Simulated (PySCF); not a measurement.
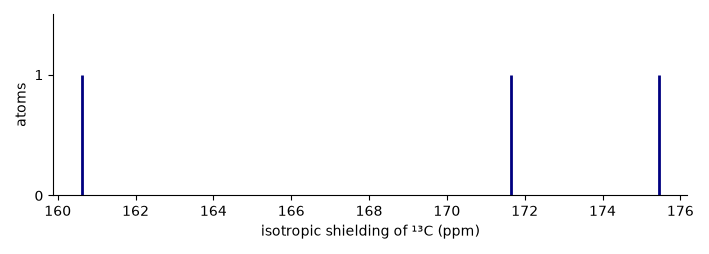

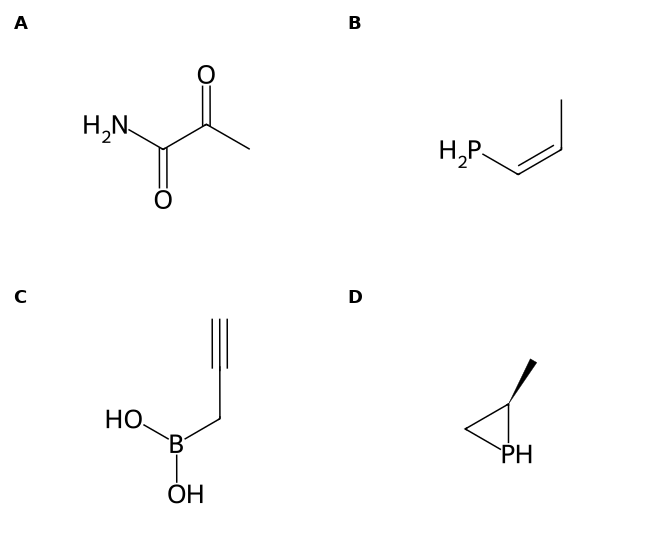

The sticks are computed shieldings of one of the molecules, for one fixed geometry (GFN2-xTB) with near-equal lines merged to their mean. Low shielding means a high chemical shift. Method: GIAO PBE0/pcSseg-1 NMR shielding, non-relativistic, gas phase (PySCF 2.14.0).

### Which molecule gives this pattern?

D, `C[C@@H]1CP1`. Its 3 C atoms give lines at 160.6, 171.7, 175.4 ppm.

The geometry is semi-empirical. Around P such bond lengths and angles can be off by a tenth of an ångström or more and by several degrees, and values that hang on the shape move with them.

Cost: 4 timed runs behind this (PBE0/pcSseg-1 NMR shielding; inputs of 11 atoms) took 6.8 to 7.9 s of wall time each, on one thread of Arm Neoverse V1 or Arm Neoverse V2. The hosts were shared with other jobs, which can slow a run.
